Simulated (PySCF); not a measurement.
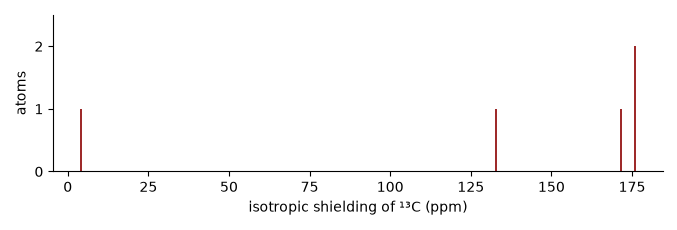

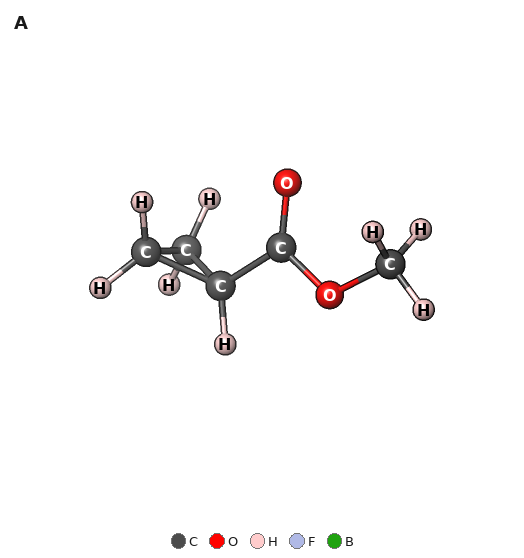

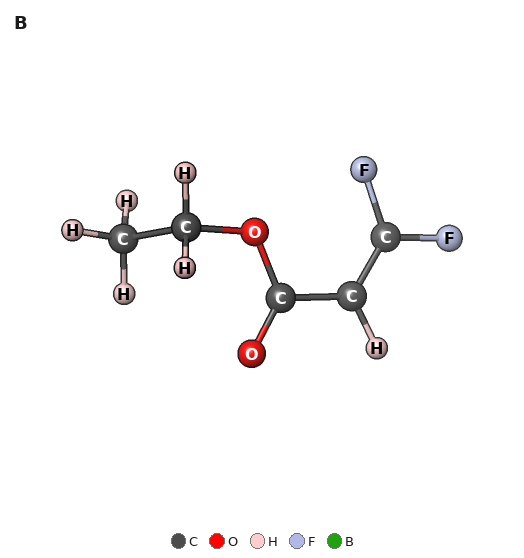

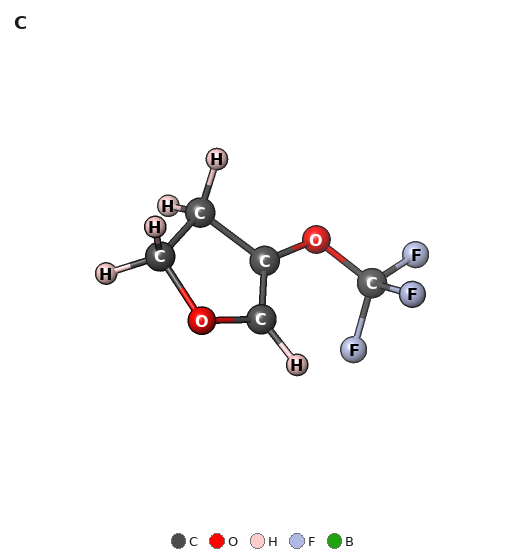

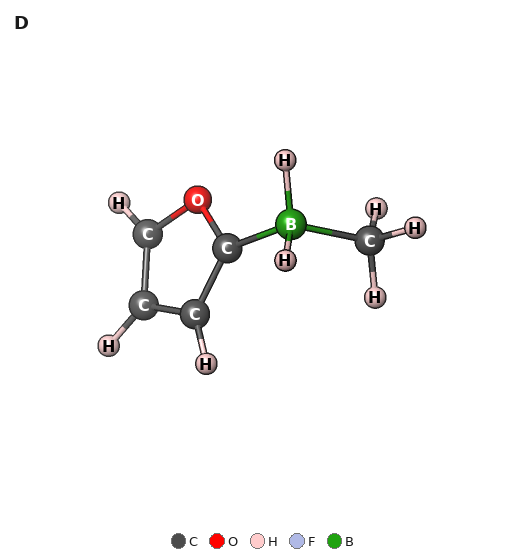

The sticks are computed shieldings of one of the molecules, for one fixed geometry (GFN2-xTB) with near-equal lines merged to their mean. Low shielding means a high chemical shift. Method: GIAO PBE0/pcSseg-1 NMR shielding, non-relativistic, gas phase (PySCF 2.14.0).

Question: Which molecule gives this pattern?

Answer: A, `COC(=O)C1CC1`. Its 5 C atoms give lines at 4.1, 132.8, 171.4, 175.9 (2 atoms) ppm.

The geometry is semi-empirical. Around B such bond lengths and angles can be off by a tenth of an ångström or more and by several degrees, and values that hang on the shape move with them.

Cost: 4 timed runs behind this (PBE0/pcSseg-1 NMR shielding; inputs of 15 atoms) needed 14 to 31 s of wall time each, on one thread (processor not recorded).
